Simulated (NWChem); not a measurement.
## Energy and gradient calculation of C₂F₃N (part 1 of 2)

- system: C₂F₃N, SMILES N#CC(F)(F)F
- method: MP2/cc-pVDZ, RHF (NWChem 7.3.0)

The geometry comes from this level: PBE0-D4/def2-TZVP.

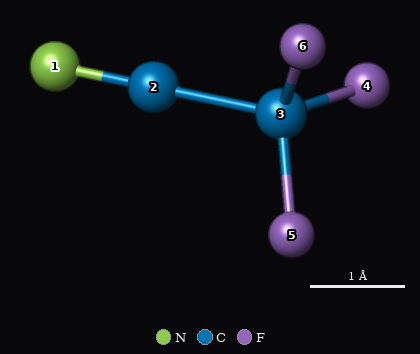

**Figure 1.** The structure as given in the input (ball-and-stick view, seen at a tilt; atoms are numbered from 1 in the order of the input). Bond lengths as drawn: C–C 1.48 Å, C–F 1.33 Å and C–N 1.15 Å.

### Input file
```
echo
start c2f3n
memory 2200 mb

geometry units angstrom noautosym nocenter noautoz
N      1.022100    -1.705100     0.893500
C      0.486200    -0.810600     0.417800
C     -0.206400     0.345600    -0.197200
F     -1.316000    -0.055800    -0.802300
F      0.581500     0.927000    -1.091500
F     -0.525200     1.234800     0.733600
end

basis spherical bse
N library cc-pVDZ
C library cc-pVDZ
F library cc-pVDZ
end

scf
singlet
rhf
thresh 1e-08
maxiter 80
end

mp2
freeze core 6
tight
end

task mp2 gradient
```

Launch command:
```bash
nwchem c2f3n.nw > c2f3n.out
```

### What the program printed
```
============================== echo of input deck ==============================
echo
start c2f3n
memory 2200 mb

geometry units angstrom noautosym nocenter noautoz
N      1.022100    -1.705100     0.893500
C      0.486200    -0.810600     0.417800
C     -0.206400     0.345600    -0.197200
F     -1.316000    -0.055800    -0.802300
F      0.581500     0.927000    -1.091500
F     -0.525200     1.234800     0.733600
end

basis spherical bse
N library cc-pVDZ
C library cc-pVDZ
F library cc-pVDZ
end

scf
singlet
rhf
thresh 1e-08
maxiter 80
end

mp2
freeze core 6
tight
end

task mp2 gradient
================================================================================

             Northwest Computational Chemistry Package (NWChem) 7.3.0
             --------------------------------------------------------

           Job information
           ---------------

    nwchem branch   = 7.3.0
    use scalapack   = T
    input           = c2f3n.nw
    prefix          = c2f3n.
    data base       = ./c2f3n.db
    status          = startup
    nproc           =        1

           Memory information
           ------------------

    heap     =     72089596 doubles =      550.0 Mbytes
    stack    =     72089601 doubles =      550.0 Mbytes
    global   =    144179200 doubles =     1100.0 Mbytes (distinct from heap & stack)
    total    =    288358397 doubles =     2200.0 Mbytes
    verify   = yes
    hardfail = no

           Directory information
           ---------------------

  0 permanent = .
  0 scratch   = .

                                NWChem Input Module
                                -------------------

 Scaling coordinates for geometry "geometry" by  1.889725989
 (inverse scale =  0.529177249)

                             Geometry "geometry" -> ""
                             -------------------------

 Output coordinates in angstroms (scale by  1.889725989 to convert to a.u.)

  No.       Tag          Charge          X              Y              Z
 ---- ---------------- ---------- -------------- -------------- --------------
    1 N                    7.0000     1.02210000    -1.70510000     0.89350000
    2 C                    6.0000     0.48620000    -0.81060000     0.41780000
    3 C                    6.0000    -0.20640000     0.34560000    -0.19720000
    4 F                    9.0000    -1.31600000    -0.05580000    -0.80230000
    5 F                    9.0000     0.58150000     0.92700000    -1.09150000
    6 F                    9.0000    -0.52520000     1.23480000     0.73360000

      Atomic Mass
      -----------

      N                 14.003070
      C                 12.000000
      F                 18.998400

 Effective nuclear repulsion energy (a.u.)     232.2706656512

            Nuclear Dipole moment (a.u.)
            ----------------------------
        X                 Y               Z
 ---------------- ---------------- ----------------
    -4.7314959302     7.9903283975    -5.4116083135

            XYZ format geometry
            -------------------
     6
 geometry
 N                     1.02210000    -1.70510000     0.89350000
 C                     0.48620000    -0.81060000     0.41780000
 C                    -0.20640000     0.34560000    -0.19720000
 F                    -1.31600000    -0.05580000    -0.80230000
 F                     0.58150000     0.92700000    -1.09150000
 F                    -0.52520000     1.23480000     0.73360000

 ==============================================================================
                                internuclear distances
 ------------------------------------------------------------------------------
       center one      |      center two      | atomic units |  angstroms
 ------------------------------------------------------------------------------
    2 C                |   1 N                |     2.16587  |     1.14613
    3 C                |   2 C                |     2.79955  |     1.48146
    4 F                |   3 C                |     2.50592  |     1.32608
    5 F                |   3 C                |     2.50600  |     1.32612
    6 F                |   3 C                |     2.50608  |     1.32616
 ------------------------------------------------------------------------------
                         number of included internuclear distances:          5
 ==============================================================================

 ==============================================================================
                                 internuclear angles
 ------------------------------------------------------------------------------
        center 1       |       center 2       |       center 3       |  degrees
 ------------------------------------------------------------------------------
    1 N                |   2 C                |   3 C                |   179.99
    2 C                |   3 C                |   4 F                |   110.14
    2 C                |   3 C                |   5 F                |   110.14
    2 C                |   3 C                |   6 F                |   110.14
    4 F                |   3 C                |   5 F                |   108.79
    4 F                |   3 C                |   6 F                |   108.79
    5 F                |   3 C                |   6 F                |   108.80
 ------------------------------------------------------------------------------
                            number of included internuclear angles:          7
 ==============================================================================

                      Basis "ao basis" -> "" (spherical)
                      -----
  [basis functions not shown]

 Summary of "ao basis" -> "" (spherical)
 ------------------------------------------------------------------------------
       Tag                 Description            Shells   Functions and Types
 ---------------- ------------------------------  ------  ---------------------
 N                          cc-pVDZ                  6       14   3s2p1d
 C                          cc-pVDZ                  6       14   3s2p1d
 F                          cc-pVDZ                  6       14   3s2p1d

                                 NWChem SCF Module
                                 -----------------

  ao basis        = "ao basis"
  functions       =    84
  atoms           =     6
  closed shells   =    23
  open shells     =     0
  charge          =   0.00
  wavefunction    = RHF
  input vectors   = atomic
  output vectors  = ./c2f3n.movecs
  use symmetry    = F
  symmetry adapt  = F

 Summary of "ao basis" -> "ao basis" (spherical)
 ------------------------------------------------------------------------------
       Tag                 Description            Shells   Functions and Types
 ---------------- ------------------------------  ------  ---------------------
 N                          cc-pVDZ                  6       14   3s2p1d
 C                          cc-pVDZ                  6       14   3s2p1d
 F                          cc-pVDZ                  6       14   3s2p1d

 Forming initial guess at       0.1s

      Superposition of Atomic Density Guess
      -------------------------------------

 Sum of atomic energies:        -427.78391392

      Non-variational initial energy
      ------------------------------

 Total energy =    -429.749644
 1-e energy   =   -1054.747159
 2-e energy   =     392.726850
 HOMO         =      -0.443062
 LUMO         =       0.041513

 Starting SCF solution at       0.7s

 ----------------------------------------------
         Quadratically convergent ROHF

 Convergence threshold     :          1.000E-08
 Maximum no. of iterations :           80
 Final Fock-matrix accuracy:          1.000E-10
 ----------------------------------------------

              iter       energy          gnorm     gmax       time
             ----- ------------------- --------- --------- --------
                 1     -428.2932562043  1.94D+00  4.33D-01      2.5
                 2     -428.4836027917  4.88D-01  1.55D-01      6.3
                 3     -428.5000009314  2.11D-01  4.11D-02      8.1
                 4     -428.5030046891  7.26D-03  1.95D-03     14.3
                 5     -428.5030088673  1.38D-05  4.77D-06     25.6
                 6     -428.5030088673  5.41D-10  2.02D-10     39.3

       Final RHF  results
       ------------------

         Total SCF energy =   -428.503008867311
      One-electron energy =  -1053.815783194263
      Two-electron energy =    393.042108675734
 Nuclear repulsion energy =    232.270665651217

        Time for solution =     38.6s

             Final eigenvalues
             -----------------

              1
    1  -26.3886
    2  -26.3886
    3  -26.3886
    4  -15.6434
    5  -11.5852
    6  -11.3301
    7   -1.7891
    8   -1.6885
    9   -1.6885
   10   -1.2805
   11   -1.0654
   12   -0.9209
   13   -0.8752
   14   -0.8752
   15   -0.7527
   16   -0.7527
   17   -0.7055
   18   -0.7055
   19   -0.6891
   20   -0.6875
   21   -0.6070
   22   -0.5290
   23   -0.5290
   24    0.1423
   25    0.1424
   26    0.2832
   27    0.3845
   28    0.4394
   29    0.4394
   30    0.4719
   31    0.5965
   32    0.6227
   33    0.6227

                       ROHF Final Molecular Orbital Analysis
                       -------------------------------------

 Vector   10  Occ=2.000000D+00  E=-1.280530D+00
              MO Center=  7.8D-01, -1.3D+00,  6.8D-01, r^2= 6.4D-01
   Bfn.  Coefficient  Atom+Function         Bfn.  Coefficient  Atom+Function
  ----- ------------  ---------------      ----- ------------  ---------------
     2      0.352745  1 N  s                  3      0.310774  1 N  s
    16      0.291310  2 C  s

 Vector   11  Occ=2.000000D+00  E=-1.065436D+00
              MO Center= -1.4D-01,  2.3D-01, -1.3D-01, r^2= 1.9D+00
   Bfn.  Coefficient  Atom+Function         Bfn.  Coefficient  Atom+Function
  ----- ------------  ---------------      ----- ------------  ---------------
    30      0.376944  3 C  s                 19      0.181263  2 C  py
    46      0.162457  4 F  px                45     -0.153789  4 F  s
    59     -0.153776  5 F  s                 73     -0.153762  6 F  s
    75     -0.150560  6 F  py

 Vector   12  Occ=2.000000D+00  E=-9.209214D-01
              MO Center= -2.5D-01,  4.2D-01, -2.3D-01, r^2= 1.9D+00
   Bfn.  Coefficient  Atom+Function         Bfn.  Coefficient  Atom+Function
  ----- ------------  ---------------      ----- ------------  ---------------
    76     -0.272204  6 F  pz                33      0.265288  3 C  py
    60     -0.256221  5 F  px                47      0.250644  4 F  py
    79     -0.169234  6 F  pz                32     -0.158965  3 C  px
    63     -0.159182  5 F  px                50      0.155246  4 F  py

 Vector   13  Occ=2.000000D+00  E=-8.751588D-01
              MO Center= -2.2D-01,  6.8D-01, -4.9D-01, r^2= 1.8D+00
   Bfn.  Coefficient  Atom+Function         Bfn.  Coefficient  Atom+Function
  ----- ------------  ---------------      ----- ------------  ---------------
    48     -0.286476  4 F  pz                32      0.275568  3 C  px
    62      0.257271  5 F  pz                75      0.237042  6 F  py
    61     -0.188086  5 F  py                34     -0.185931  3 C  pz
    51     -0.181561  4 F  pz                59     -0.174391  5 F  s
    60     -0.174984  5 F  px                65      0.155791  5 F  pz

 Vector   14  Occ=2.000000D+00  E=-8.751521D-01
              MO Center= -5.6D-01,  6.1D-01, -2.3D-01, r^2= 1.8D+00
   Bfn.  Coefficient  Atom+Function         Bfn.  Coefficient  Atom+Function
  ----- ------------  ---------------      ----- ------------  ---------------
    46      0.337095  4 F  px                34     -0.245969  3 C  pz
    76      0.207785  6 F  pz                49      0.206733  4 F  px
    74     -0.207149  6 F  px                33     -0.201361  3 C  py
    62     -0.184670  5 F  pz                75      0.179640  6 F  py
    61     -0.164981  5 F  py                73      0.153158  6 F  s

 Vector   15  Occ=2.000000D+00  E=-7.526878D-01
              MO Center= -3.3D-01,  6.9D-01, -4.7D-01, r^2= 1.9D+00
   Bfn.  Coefficient  Atom+Function         Bfn.  Coefficient  Atom+Function
  ----- ------------  ---------------      ----- ------------  ---------------
    61      0.349976  5 F  py                74      0.348340  6 F  px
    46      0.259956  4 F  px                64      0.236702  5 F  py
    77      0.231976  6 F  px                47     -0.229545  4 F  py
    49      0.172808  4 F  px                60     -0.169811  5 F  px
    50     -0.156516  4 F  py                62     -0.150580  5 F  pz

 Vector   16  Occ=2.000000D+00  E=-7.526811D-01
              MO Center= -5.0D-01,  6.9D-01, -3.0D-01, r^2= 1.9D+00
   Bfn.  Coefficient  Atom+Function         Bfn.  Coefficient  Atom+Function
  ----- ------------  ---------------      ----- ------------  ---------------
    75      0.364723  6 F  py                48      0.312121  4 F  pz
    62      0.258504  5 F  pz                78      0.245388  6 F  py
    47     -0.226608  4 F  py                51      0.208258  4 F  pz
    65      0.171408  5 F  pz                76     -0.167219  6 F  pz
    61      0.160008  5 F  py                50     -0.156053  4 F  py
```

The NWChem run behind this (6 atoms in its input) took 92 s on one thread of Intel Xeon Platinum 8259CL (Skylake/Cascade Lake). The host was shared, so the time is rough.
